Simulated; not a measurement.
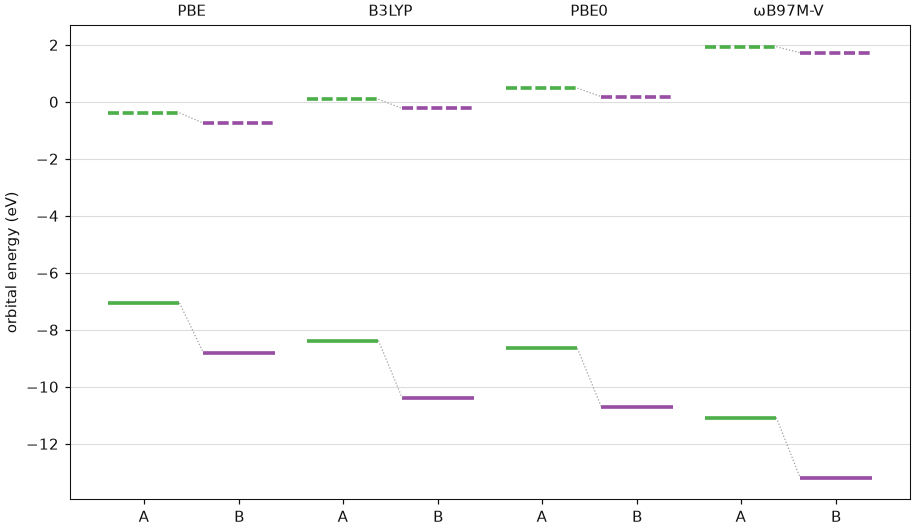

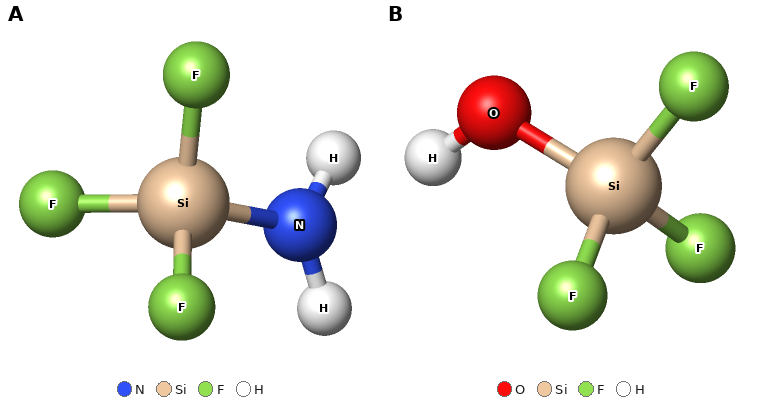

One change: A, SiNH₂F₃ (SMILES N[Si](F)(F)F), becomes B, SiHOF₃ (SMILES O[Si](F)(F)F). NH₂ on Si is replaced by OH. HOMO (solid) and LUMO (dashed) computed in def2-TZVPP at PBE0-D4/def2-TZVP geometries, both minima by their frequencies, gas phase. Empty levels above zero depend strongly on the basis.

**What does the change do to HOMO and LUMO?**

PBE: the HOMO falls by 1.75 eV, the LUMO falls by 0.36 eV, and the separation goes from 6.67 to 8.06 eV. B3LYP: the HOMO falls by 2.02 eV, the LUMO falls by 0.32 eV, and the separation goes from 8.47 to 10.17 eV. PBE0: the HOMO falls by 2.05 eV, the LUMO falls by 0.30 eV, and the separation goes from 9.13 to 10.88 eV. ωB97M-V: the HOMO falls by 2.12 eV, the LUMO falls by 0.21 eV, and the separation goes from 13.01 to 14.92 eV.

**Do the functionals agree on the effect?**

They agree on the direction for both levels; the HOMO shift lies between −2.12 and −1.75 eV and the LUMO shift between −0.36 and −0.21 eV, while the separations themselves differ by up to 6.9 eV between functionals.
